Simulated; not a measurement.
# AlP (model cell, started as NiAs type): phonons and vibrational spectra

Task: relax AlP (model cell, started as NiAs type), then find its harmonic phonons.

Program: an electronic-structure code. Level of theory: DFT PBE, scalar-relativistic, plane waves, PAW. Results are calculated unless marked as measured.

The structure was built from a prototype and need not be the compound's stable phase.

### 1. Set-up

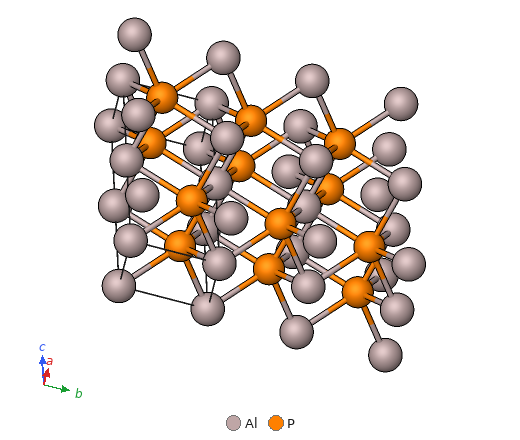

Start, viewed from a free direction; aluminium light grey, phosphorus orange. 2×3×1 cells are drawn. Bonds to atoms that aren't drawn are left out. Some periodic images of atoms are drawn too.

### 2. Coarse relaxation

The start is far from rest, so a relaxation with loose tolerances brings it close first.

File input.yaml:

```yaml
crystal:
  lattice:
    - [3.40889, 0.0, 0.0]
    - [-1.70445, 2.95219, 0.0]
    - [0.0, 0.0, 5.45423]
  atoms:
    - { symbol: Al, position: [0.0, 0.0, 0.0] }
    - { symbol: Al, position: [0.0, 0.0, 0.5] }
    - { symbol: P, position: [0.333333, 0.666667, 0.25] }
    - { symbol: P, position: [0.666667, 0.333333, 0.75] }
kpoints:
  mp_grid: { grid: [6, 6, 4] }
hamiltonian:
  xc: pbe
scf:
  occupations: { method: gaussian, width: 0.1 }
output:
  forces: true
  stress: true
  eigenvalues: true
relax:
  adjacent_minimum: "off"
  f_tol: 0.05
  max_steps: 80
  cell: { stress_tol: 0.5 }
```

Started as:

```bash
$ dft run input.yaml --threads 4 --pin off --max-ram 7168MiB --backend cpu --events-out ev --progress --plain --runs-dir out
```

Numbers of over 12 decimals in the logs are rounded to 6 here.

What it wrote:

```text
[...]
F+E_penalty+E_count = -2587.86508597 eV   max|allowed force component| = 6.476e-17 eV/Å   (the final SCF, on the basis selected at the relaxed cell)
  cell:  # Å, volume = 64.9246 Å³
    - [3.615867, 3.0620235070044574e-6, 0.0]
    - [-1.807936, 3.131431, 0.0]
    - [0.0, 0.0, 5.733945]
  atoms:
    - { symbol: Al, position: [0, 0, 0] }
    - { symbol: Al, position: [0, 0, 0.5] }
    - { symbol: P, position: [0.333333, 0.666667, 0.25] }
    - { symbol: P, position: [0.666667, 0.333333, 0.75] }
[key lines of the parts left out:]
SCF converged after 4 iterations
Free energy (F): -2587.865086 eV
Fermi energy:    8.291670 eV
P = ⅓ Tr σ = 0.1290 GPa (1.290 kbar)
```

Wall time 0.93 s (4 threads of AMD EPYC 9R45, shared host); peak memory 0.4 GiB; 2.7 s of CPU time.

Relaxation path:

```tsv
step	energy less that of the first step (eV)	largest force component (eV/Å)	pressure (GPa)	volume (Å³)
1	0.0000	0.0000	25.13	54.89
2	-0.5957	0.0000	7.28	61.11
3	-0.6729	0.0000	1.32	64.10
4	-0.6777	0.0000	-0.04	64.92
5*	-0.6851	0.0000	0.13	64.92
```

Relaxation steps marked * repeat the geometry before them on a plane-wave basis chosen anew for their cell, so energy and pressure can jump there.

Forces are held to the 24 operations that the run works with; a distortion that breaks them can't arise in this run.

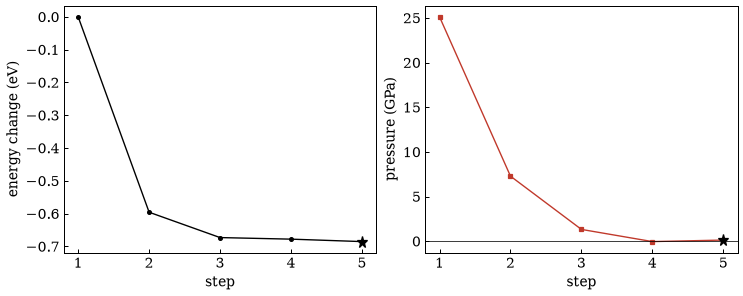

Energy and pressure along the relaxation. Stars mark steps on a basis chosen anew.

```tsv
conventional cell, symmetrised	before	after	change
a (Å)	3.409	3.616	+6.1 %
b (Å)	3.409	3.616	+6.1 %
c (Å)	5.454	5.734	+5.1 %
volume (Å³/atom)	13.72	16.23	+18.3 %
```

The relaxed structure:

```xyz
4
Lattice="3.6159 0.0000 0.0000 -1.8079 3.1314 0.0000 0.0000 0.0000 5.7339" Properties=species:S:1:pos:R:3 pbc="T T T"
Al    0.0000    0.0000    0.0000
Al    0.0000    0.0000    2.8670
P     0.0000    2.0876    1.4335
P     1.8079    1.0438    4.3005
```

This step gave:

| Item | Value |
| --- | --- |
| pressure | 0.1290 GPa |
| volume per atom | 16.23 Å³ |
| gap on the k-mesh | 0 eV |

In this step the volume went from 13.72 to 16.23 Å³/atom.

### 3. Relaxation

Harmonic phonons are second derivatives at a point where the forces vanish, and they are wanted at zero stress, so atoms and cell are relaxed first.

input.yaml, the sections that differ from step 2:

```yaml
crystal:
  lattice:
    - [3.6158672163, 3.062e-06, 0.0]
    - [-1.80793626, 3.131431335, 0.0]
    - [0.0, 0.0, 5.7339454914]
  atoms:
    - { symbol: Al, position: [0.0, 0.0, 0.0] }
    - { symbol: Al, position: [0.0, 0.0, 0.5] }
    - { symbol: P, position: [0.3333333333, 0.6666666667, 0.25] }
    - { symbol: P, position: [0.6666666667, 0.3333333333, 0.75] }
kpoints:
  mp_grid: { grid: [12, 12, 6] }
relax:
  adjacent_minimum: "off"
  f_tol: 0.005
  max_steps: 80
  cell: { stress_tol: 0.05 }
# hamiltonian, scf, output: as in step 2
```

What it wrote:

```text
[...]
Crystal: 4 atoms, lattice volume = 64.925 Å³
Basis set: ecut = 420 eV, 1255 PW (Γ), exchange–correlation on 50×50×80 points (8 copies of the dense FFT grid, shifted against one another)
Bands: 12, of which v1, the nominal top of the filled ones, is band 8 counted from 1 (7 counted from 0)
Symmetry: 24 space group operations
[...]
k-points: 76 of 864
[...]
--- Relaxed structure (4 steps of the walk, 4 accepted, 1 SCFs on fresh bases) ---
[...]
cell:  # Å, volume = 64.9668 Å³
    - [3.600279, 3.0488459360785785e-6, 0]
    - [-1.800142, 3.117932, 0]
    - [0, 0, 5.787465]
  atoms:
    - { symbol: Al, position: [0, 0, 0] }
    - { symbol: Al, position: [0, 0, 0.500000] }
    - { symbol: P, position: [0.333333, 0.666667, 0.250000] }
    - { symbol: P, position: [0.666667, 0.333333, 0.750000] }
[key lines of the parts left out:]
SCF converged after 5 iterations
Free energy (F): -2587.894981 eV
Fermi energy:    8.089888 eV
P = ⅓ Tr σ = 0.0010 GPa (0.010 kbar)
```

It took 2.2 s on 4 threads; peak memory 0.45 GiB.

Relaxation path:

```tsv
step	energy less that of the first step (eV)	largest force component (eV/Å)	pressure (GPa)	volume (Å³)
1	0.0000	0.0000	0.14	64.92
2	-0.0029	0.0000	-0.01	64.96
3	-0.0032	0.0000	0.00	64.97
4	-0.0032	0.0000	0.00	64.97
5*	-0.0033	0.0000	0.00	64.97
```

Relaxation steps marked * repeat the geometry before them on a plane-wave basis chosen anew for their cell, so energy and pressure can jump there.

Forces are held to the 24 operations that the run works with; a distortion that breaks them can't arise in this run.

```tsv
conventional cell, symmetrised	before	after	change
a (Å)	3.616	3.600	-0.4 %
b (Å)	3.616	3.600	-0.4 %
c (Å)	5.734	5.787	+0.9 %
volume (Å³/atom)	16.23	16.24	+0.1 %
```

The relaxed structure:

```cif
data_structure
_symmetry_space_group_name_H-M 'P 1'
_symmetry_Int_Tables_number 1
_cell_length_a 3.6003
_cell_length_b 3.6003
_cell_length_c 5.7875
_cell_angle_alpha 90.000
_cell_angle_beta 90.000
_cell_angle_gamma 120.000
_cell_volume 64.97
loop_
_atom_site_label
_atom_site_type_symbol
_atom_site_fract_x
_atom_site_fract_y
_atom_site_fract_z
_atom_site_occupancy
Al1 Al 0.00000 0.00000 0.00000 1
Al2 Al 0.00000 0.00000 0.50000 1
P3 P 0.33333 0.66667 0.25000 1
P4 P 0.66667 0.33333 0.75000 1
```

Numbers from this step:

```yaml
pressure: 9.68e-4 GPa
volume_per_atom: 16.24 Å³
```

In this step the volume went from 16.23 to 16.24 Å³/atom.

### 4. Relaxing to small forces for the phonons

Phonons need a cell at rest on their own settings, so the relaxation is repeated with tight tolerances on forces and stress, using the mesh and the filling of the phonon run that follows.

File input.yaml:

```yaml
crystal:
  lattice:
    - [3.6002793382, 3.0488e-06, 0.0]
    - [-1.8001423095, 3.1179318432, 0.0]
    - [0.0, 0.0, 5.7874650696]
  atoms:
    - { symbol: Al, position: [0.0, 0.0, 0.0] }
    - { symbol: Al, position: [0.0, 0.0, 0.5] }
    - { symbol: P, position: [0.3333333333, 0.6666666667, 0.25] }
    - { symbol: P, position: [0.6666666667, 0.3333333333, 0.75] }
kpoints:
  mp_grid: { grid: [12, 12, 6] }
hamiltonian:
  xc: pbe
scf:
  occupations: { method: methfessel_paxton, width: 0.15 }
output:
  forces: true
  stress: true
  eigenvalues: true
relax:
  adjacent_minimum: "off"
  f_tol: 0.001
  max_steps: 60
  cell: { stress_tol: 0.01 }
```

What it wrote:

```text
[...]
Crystal: 4 atoms, lattice volume = 64.967 Å³
Basis set: ecut = 420 eV, 1243 PW (Γ), exchange–correlation on 50×50×80 points (8 copies of the dense FFT grid, shifted against one another)
Bands: 12, of which v1, the nominal top of the filled ones, is band 8 counted from 1 (7 counted from 0)
Symmetry: 24 space group operations
[...]
k-points: 76 of 864
[...]
--- Relaxed structure (3 steps of the walk, 3 accepted, 1 SCFs on fresh bases) ---
[...]
cell:  # Å, volume = 64.9645 Å³
    - [3.599499, 3.0481747254567507e-6, 0]
    - [-1.799752, 3.117256, 0]
    - [0, 0, 5.789768]
  atoms:
    - { symbol: Al, position: [0, 0, 0] }
    - { symbol: Al, position: [0, 0, 0.500000] }
    - { symbol: P, position: [0.333333, 0.666667, 0.250000] }
    - { symbol: P, position: [0.666667, 0.333333, 0.750000] }
[key lines of the parts left out:]
SCF converged after 6 iterations
Free energy (F): -2587.893026 eV
Fermi energy:    8.079169 eV
P = ⅓ Tr σ = -0.0004 GPa (-0.004 kbar)
```

Run time: 1.7 s. Hardware: 4 threads; peak memory 0.46 GiB; 5.7 s of CPU time.

Little changed from the start: no atom moved by 0.005 Å and no cell edge by 0.1 %.

This step gave:

```
pressure : -4.14e-4 GPa
```

The forces vanish by symmetry and the pressure is 0.000 GPa, within the tolerances set. The cell now holds 16.24 Å³/atom.

### 5. Modes at Γ

The zone centre comes first: it holds the modes that light can see, as far as symmetry allows. No field response is asked, since the mesh shows no gap.

input.yaml, the sections that differ from step 4:

```yaml
crystal:
  lattice:
    - [3.5994988713, 3.0482e-06, 0.0]
    - [-1.7997520754, 3.1172559393, 0.0]
    - [0.0, 0.0, 5.78976816]
  atoms:
    - { symbol: Al, position: [0.0, 0.0, 0.0] }
    - { symbol: Al, position: [0.0, 0.0, 0.5] }
    - { symbol: P, position: [0.3333333333, 0.6666666667, 0.25] }
    - { symbol: P, position: [0.6666666667, 0.3333333333, 0.75] }
output:
  eigenvalues: true
phonons:
  method: dfpt
# kpoints, hamiltonian, scf: as in step 4
# relax: removed
```

What it wrote:

```text
[...]
Crystal: 4 atoms, lattice volume = 64.964 Å³
Basis set: ecut = 420 eV, 1243 PW (Γ), exchange–correlation on 50×50×80 points (8 copies of the dense FFT grid, shifted against one another)
Bands: 12, of which v1, the nominal top of the filled ones, is band 8 counted from 1 (7 counted from 0)
Symmetry: 24 space group operations
k-points: 242 of 864 (irreducible under 2 space group operations, time reversal used)
[...]
SCF iter   1: F=—  HF=-2587.892504 eV  |F-HF|=—  |Δ(HF+E_count)|=         —  Δρ=1.88e-3  dr2=1.66e-3  ethr=1.77e-3  ⟨swp⟩=6.3  Hψ=21030  notcnv=0
[...]
SCF iter   9: F=-2587.893026 eV  HF=-2587.893026 eV  |F-HF|=1.36e-12  |Δ(HF+E_count)|=  1.05e-11  S|Δr|=    0.00e0  Δρ=1.00e-8  dr2=9.43e-14  ethr=1.00e-12  ⟨swp⟩=6.7  Hψ=16599  notcnv=0
SCF 1 converged in 9 iterations: F = -2587.893026 eV  dr2 = 9.43e-14
[...]
DFPT response loops at Γ: preconditioner auto → Kerker (q_TF=auto, 2.160 Å⁻¹) (partly filled bands, converged f_vac=0.000); β = 1.00, the filter's whole step (`scf.mixing.beta` (0.50) is not read by the response loops under this deck's `scf.mixing.preconditioner`; to damp them name `kerker` or `kerker_dos`, under which they read `scf.mixing.beta`, and type it under 1.00, their step now; both keys bind the ground state too); Broyden in place of MSR1
SCF converged after 9 iterations
[...]
Free energy (F): -2587.893026 eV
[...]
Internal energy: -2587.893713 eV  (E = F + TS)
E sigma→0 (E₀):  -2587.893198 eV
Entropy (-TS):   0.000687 eV (0.172 meV/atom)
Fermi energy:    8.079169 eV
[...]
--- Band table (eV; the first three rows and the last of 242) ---
  k-point 0: bands = [... 4 lower, 7.6405, 7.8916, 7.8916, 8.6436, 10.7950, 11.1099, 13.2504, 13.2994]
  k-point 1: bands = [... 4 lower, 7.6756, 7.7461, 7.8969, 7.8969, 10.9466, 11.1298, 12.9151, 12.9151]
  k-point 2: bands = [... 4 lower, 7.7618, 7.7618, 7.8944, 7.8944, 11.0928, 11.1666, 12.4537, 12.4537]
  k-point 241: bands = [... 4 lower, 3.7530, 3.7530, 7.0720, 7.0720, 10.6821, 10.6821, 12.1623, 12.1623]
--- Phonons (Γ-DFPT): 4 representative perturbations + reference, on 242 of 864 k-points (Σ response iterations 12) ---
  k mesh reduced under 2 symmetry operations, with k and −k counted as one. Each operation leaves every solved perturbation unchanged. A smaller set is not used because it would not reduce the number of displacements times k-points to solve
  ASR residual: 7.021e-5 → 0.000e0 eV/Å²; symmetrization residual: 2.187e-5 eV/Å²
  ASR residual per site (eV/Å²): 7.02e-5 7.02e-5 2.07e-6 2.07e-6
  Γ frequencies (cm⁻¹): 0.00 0.00 0.00 177.62 177.62 220.05 257.14 257.14 308.90 310.81 310.81 421.15
  non-analytic LO–TO correction: not included (Born effective charges unavailable; polar crystals: no LO–TO splitting at Γ)
```

Elapsed: 8.1 s, on 4 threads; peak memory 0.99 GiB.

The column dr2 measures how far the density is from self-consistency, as an energy; F and HF (Harris–Foulkes) agree once it is small.

This step gave:

- sum-rule residual before enforcement: 7.02e-5 eV/Å²
- point group: 6/mmm
- highest optical mode at the zone centre (no LO-TO term): 421.1 cm⁻¹
- lowest optical zone-centre mode: 177.6 cm⁻¹

Patterns of degenerate modes are one choice out of their space. The modes at Γ (shares of kinetic energy by element, %):

```tsv
mode	frequency (cm⁻¹)	symmetry	Al %	P %
1	0.0	acoustic	47	53
2	0.0	acoustic	47	53
3	0.0	acoustic	47	53
4	177.6	E2u	100	0
5	177.6	E2u	100	0
6	220.1	A2u	53	47
7	257.1	E2g	0	100
8	257.1	E2g	0	100
9	308.9	B1g	0	100
10	310.8	E1u	53	47
11	310.8	E1u	53	47
12	421.1	B2u	100	0
```

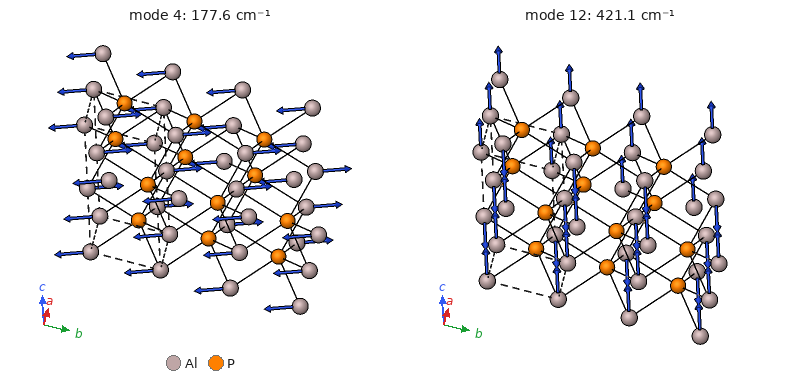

Displacement patterns of modes 4 and 12 at Γ; arrows are exaggerated. Bonds to atoms that aren't drawn are left out. 2×3×1 cells are drawn. Some periodic images of atoms are drawn too.

Before it was imposed, the acoustic sum rule was missed by 7.0e-5 eV/Å². Small misses are needed for a sound result but don't prove that mesh and cutoff are converged. The lowest optical mode is real, 178 cm⁻¹.

(Part 1 of 2 ends here.)

[Logs are printed without paths, hosts, clocks, repeated set-up lines and the standing remarks that a program may print on its own settings, such as how far it seeks lower states.]

[Hosts, paths, dates, database ids (printed as entryN), source tags and the programs' standing remarks are cut or masked in the printed files.]
